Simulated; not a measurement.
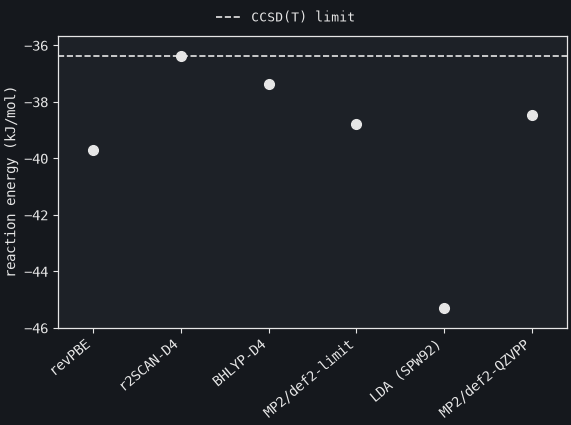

Electronic reaction energy of CH₅AlS ([CH3][AlH][SH]) + SiH₃ ([SiH3]) [doublet] → CH₄AlS ([CH3][Al][SH]) [doublet] + SiH₄ ([SiH4]) (SMILES in brackets) at several levels (functionals in def2-TZVPP unless a basis is named), isolated molecules at PBE0-D4 triple-zeta geometries, minima by their frequencies, no zero-point or thermal terms. The line is frozen-core CCSD(T) at the basis limit (MP2 extrapolated from triple and quadruple zeta, plus CCSD(T) less MP2 in a smaller set). No dispersion term is added to revPBE. The distance of MP2/def2-QZVPP to the limit includes basis error.

What do zero-point energy and temperature add?

Zero-point change 6.7 kJ/mol; at 298.15 K and 1 bar the CCSD(T) limit plus thermal terms gives an enthalpy of reaction of −30.2 and a free energy of −28.6 kJ/mol (harmonic PBE0-D4 modes, ideal gas).

What range do the values span, the line included?

From −45.3 kJ/mol (LDA (SPW92)) to −36.4 kJ/mol (CCSD(T) limit).
